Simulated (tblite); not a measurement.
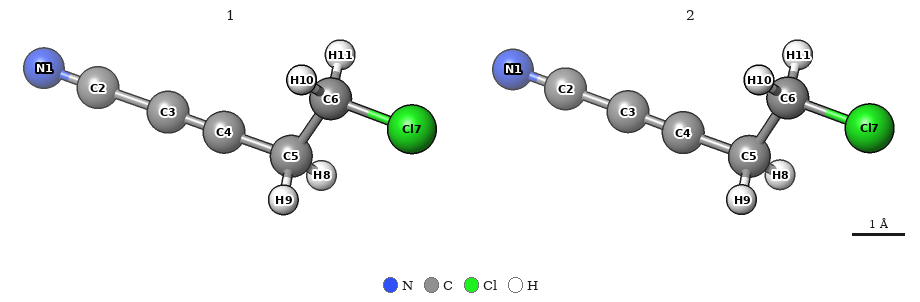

Two geometries of C5H4ClN, drawn at one scale. One is the start of a relaxation, the other its converged end. Style: ball-and-stick. Shown at a tilt.

Theory: tblite, GFN2-xTB geometry optimisation, gas phase. 

Q: Which of the two is the end point?

A: Structure 2 is the relaxed one. N1 moves most after the best rigid fit: 0.19 Å. Largest moves by element: N 0.19 Å, C 0.16 Å, H 0.06 Å, Cl 0.05 Å. Among the contacts that change: C2–C3 1.528 → 1.363 Å, C4–C5 1.468 → 1.441 Å, N1–C2 1.175 → 1.149 Å, C6–Cl7 1.775 → 1.786 Å. Over 41 geometry steps the energy falls by 12.9 kcal/mol. Cost: 0.21 s on 1 thread of Arm Neoverse V1, with other jobs on the host.
